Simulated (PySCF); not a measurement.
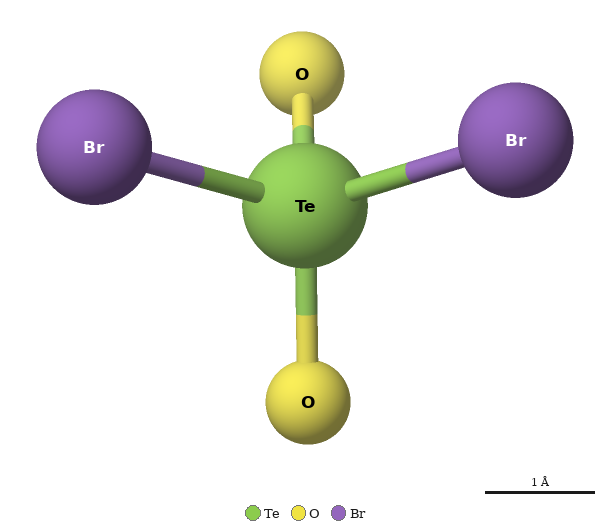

The picture comes from a calculation with PySCF.

Ball-and-stick drawing of a structure. Every bond is drawn as one stick, whatever its order.

Question: What is the molecular formula?

Answer: TeBr₂O₂, 5 atoms: 1 tellurium, 2 bromine and 2 oxygen.

Question: How many atoms are distinct by symmetry?

Answer: 3: 1 Te, 2 O, 2 Br.

The PySCF run behind this (5 atoms in its input) needed 2.4 min of wall time on 4 threads of Intel Xeon Platinum 8259CL (Skylake/Cascade Lake). The host was shared with other jobs.
